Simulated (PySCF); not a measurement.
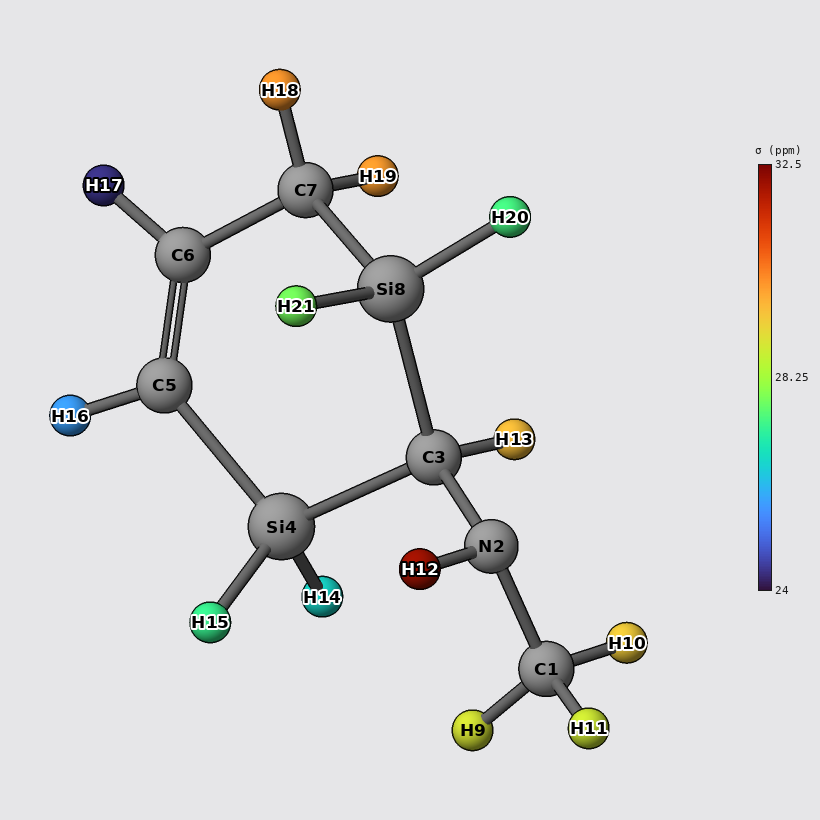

Atoms are coloured by their isotropic NMR shieldings (H only, the others grey). The computed structure is the end point of a GFN2-xTB optimisation. No frequency run is at hand to confirm it as a minimum. Properties computed with GIAO PBE0/pcSseg-1 NMR shielding, non-relativistic, gas phase (PySCF 2.14.0).

List the isotropic NMR shieldings of the H atoms.

```
atom  σ (ppm)
  H9    28.93
 H10    29.39
 H11    28.84
 H12    32.05
 H13    29.59
 H14    26.56
 H15    27.26
 H16    25.78
 H17    24.42
 H18    30.10
 H19    30.03
 H20    27.41
 H21    27.80
```

The geometry is semi-empirical. Around Si such bond lengths and angles can be off by a tenth of an ångström or more and by several degrees, and values that hang on the shape move with them.

Cost: the PBE0/pcSseg-1 NMR shielding run behind this (21 atoms in its input) needed 47 s (wall time) on one thread of Intel Xeon Platinum 8375C, with a peak memory of 1 GiB. The host was shared, so the time is rough.
